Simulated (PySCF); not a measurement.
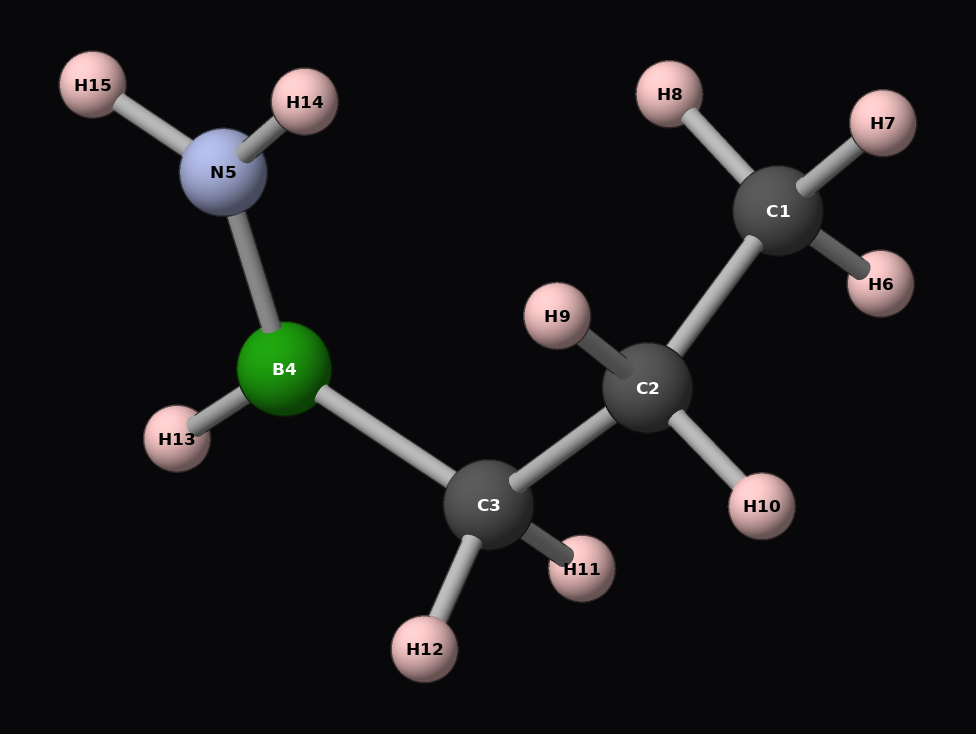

The questions are on isotropic NMR shieldings of the C atoms. Geometry: an end point of a reaction path computed with GFN2-xTB. Level of theory: GIAO PBE0/pcSseg-1 NMR shielding, non-relativistic, gas phase (PySCF 2.14.0).

List the isotropic NMR shieldings of the C atoms.

```tsv
atom	σ (ppm)
C1	169.4
C2	166.7
C3	162.4
```

The PBE0/pcSseg-1 NMR shielding run behind this (15 atoms in its input) took 31 s (wall time) on one thread (processor not recorded).
